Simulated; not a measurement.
Zn: single-point calculation

The run: single-point calculation of Zn (1 atom in the cell). Method and program: DFT, LDA, all-electron datasets made for the crystal.

The run did not end well.

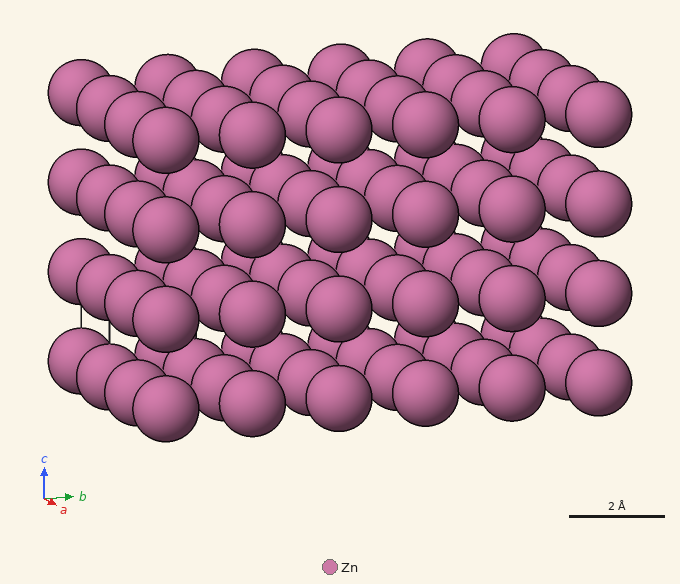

Figure 1. The structure as given in the input (spheres-only view of the cell of the calculation, repeated 3 × 5 × 3, seen slightly off an axis). An atom can appear more than once, as a periodic image.

**Input file**
```yaml
crystal:
  lattice:
    - [1.9337827851, 0.0, 0.0]
    - [0.0, 1.9337827851, 0.0]
    - [0.0, 0.0, 1.9337827851]
  atoms:
    - { symbol: Zn, position: [0.0, 0.0, 0.0] }
  symmetry: { detect: false }
kpoints:
  mp_grid: { grid: [15, 15, 15] }
scf:
  occupations: { method: tetrahedron_uncorrected }
  lower_state_search: standard
hamiltonian:
  xc: lda
  pseudopotentials: { kind: all_electron, datasets: crystal }
output:
  forces: true
  stress: true
  eigenvalues: true
```

Hardware: 1 thread of Arm Neoverse V1, 112 GiB of memory available, shared host.

Launched with:
```bash
dft run input.yaml --threads 1 --pin off --max-ram 2048MiB --backend cpu --events-out ev --progress --plain --runs-dir out
```

**Log**
```
hamiltonian.pseudopotentials.datasets: crystal makes datasets for this crystal and solves the spheres of its atoms anew in each pass: cutoff 660.0 eV, the density's 2640.0 eV; recipe 99083d86154b.33, for an error of 0.50 meV an atom under PBE, 0.5 meV for the cell; an energy difference from a run of another recipe may be off by several times the error for the cell, under r2SCAN by more, where some 0.1 meV an atom stays at smaller errors; Zn in spheres of 0.963 Å, 12 of its electrons in bands, 8 on its site; only band paths and densities of states list, in semicore columns, the levels of the semicore shells that are solved separately: 3s of Zn, 3p of Zn
Engine: dft, aarch64-unknown-linux-gnu
Pseudopotentials: kind: all_electron
Pseudopotential: Zn, paw, valence charge 20, recommended cutoff 660 eV (normal), crystal/all_electron/lda/scalar/gaussian/Zn, Koelling and Harmon's equation, gaussian nucleus
Functional definition: SPW92
  exchange = slater_x
  correlation = pw_c
davidson cushion auto → on  (no smearing: the cushion is to keep the highest requested band from converging to the state above it; pin scf.eigensolver.cushion to override)
Crystal: 1 atoms, lattice volume = 7.231 Å³
Basis set: ecut = 660 eV, 257 PW (Γ)
Bands: 10, of which v1, the nominal top of the filled ones, is band 6 counted from 1 (5 counted from 0)
Symmetry: 1 space group operations
k-points: 1688 of 3375 (time reversal used)
Non-local potential: Zn, projectors of the file, l = 0: 1, l = 1: 1, l = 2: 2
PAW form: soft (Blöchl's): semilocal exchange-correlation on the pseudo side does not see the compensation charge
PAW one-centre angular grid: Zn, 590 points (default); XC on its mesh's 1805 points in the sphere
Initial density: superposition of atomic densities (neutral atoms: chi_scale 0, normalization atom)
Initial wavefunctions: pseudopotential atomic-orbital guess
Functional: x = slater, c = lda
iter 1 solved again at ethr=1.02e-2 eV; its pass at ethr=1.00e-1 eV (dr2=1.23e0 eV) is discarded
SCF iter   1: F=—  HF=-48795.351375 eV  |F-HF|=—  |Δ(HF+E_count)|=         —  Δρ=1.80e-1  dr2=1.26e0  ethr=1.02e-2  ⟨swp⟩=2.2  Hψ=115283  notcnv=0
preconditioner: auto → none  [metal: no gap  n_scr=0 (ndim 8)  ℏωp=47.8 eV  f_vac=0.000]
iter 2 solved again at ethr=3.29e-4 eV; its pass at ethr=1.02e-2 eV (dr2=3.95e-2 eV) is discarded
SCF iter   2: F=—  HF=-48794.972103 eV  |F-HF|=—  |Δ(HF+E_count)|=   3.79e-1  Δρ=3.94e-2  dr2=3.98e-2  ethr=3.29e-4  ⟨swp⟩=2.3  Hψ=82680  notcnv=0
SCF iter   3: F=—  HF=-48794.878351 eV  |F-HF|=—  |Δ(HF+E_count)|=   9.38e-2  Δρ=3.17e-2  dr2=3.82e-2  ethr=3.29e-4  ⟨swp⟩=3.0  Hψ=57297  notcnv=0
SCF iter   4: F=—  HF=-48794.859802 eV  |F-HF|=—  |Δ(HF+E_count)|=   1.85e-2  Δρ=2.38e-3  dr2=1.55e-4  ethr=3.18e-4  ⟨swp⟩=2.0  Hψ=52342  notcnv=0  defer=1
SCF iter   5: F=—  HF=-48794.860202 eV  |F-HF|=—  |Δ(HF+E_count)|=   4.00e-4  Δρ=1.02e-3  dr2=3.04e-5  ethr=1.29e-6  ⟨swp⟩=3.0  Hψ=59542  notcnv=0  defer=7
SCF iter   6: F=—  HF=-48794.860196 eV  |F-HF|=—  |Δ(HF+E_count)|=   6.26e-6  Δρ=2.59e-4  dr2=1.86e-6  ethr=2.54e-7  ⟨swp⟩=2.1  Hψ=40620  notcnv=0  defer=8
```

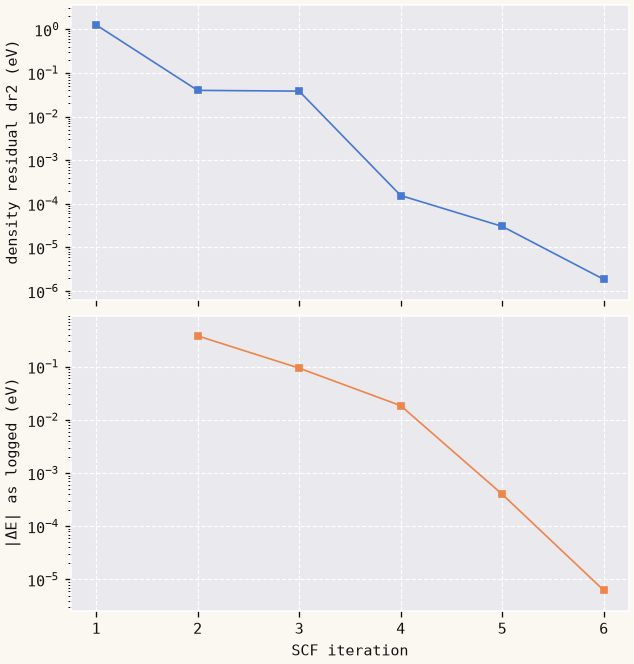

Figure 2. Convergence of the self-consistent field: density residual dr2 and size of the energy change against the SCF iteration. The run ended after 6 iterations.

**What the run reported**

```tsv
quantity	value
outcome	stopped at the time limit
space group (tolerance 0.01 Å)	Pm-3m (221)
wall time	2 min
peak memory	1.7 GiB
```

**Diagnosis**

Settings chosen away from the usual ones: scf.occupations.width = null, scf.occupations.method = "tetrahedron_uncorrected", crystal.symmetry = {"detect": false}, scf.lower_state_search = "standard". The run was cut off by its time limit, so the output is incomplete.
